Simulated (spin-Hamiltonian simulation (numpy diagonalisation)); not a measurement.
# Zeeman diagram of a phosphorus-centred radical

Levels of a spin Hamiltonian for a phosphorus-centred radical with the field along z. Spin S = 1/2; g = 2.0122, 2.0080 and 2.0130 along x, y and z; A⊥(³¹P) = 1070 MHz and A∥(³¹P) = 1638 MHz.

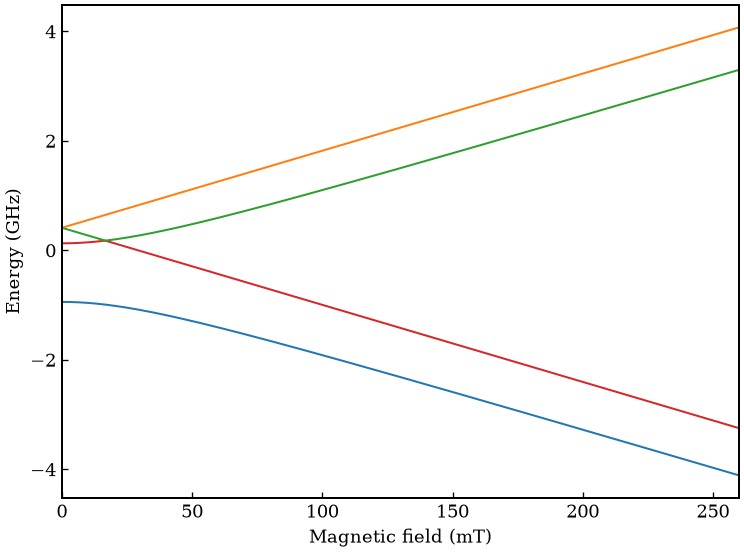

The diagram has 4 levels: 2S + 1 = 2 for the electron spin times 2I + 1 = 2 for the ³¹P nucleus. At zero field they fall into three groups between 0 and 1350 MHz above the lowest. The splitting comes from the hyperfine coupling alone. Towards strong fields the slopes approach ±g μ_B/2h = ±14.1 GHz/T. Within each bundle neighbouring levels end up about |A|/2 = 819 MHz apart, with A the hyperfine coupling along z.

Unless a measurement is named, the values are calculated.
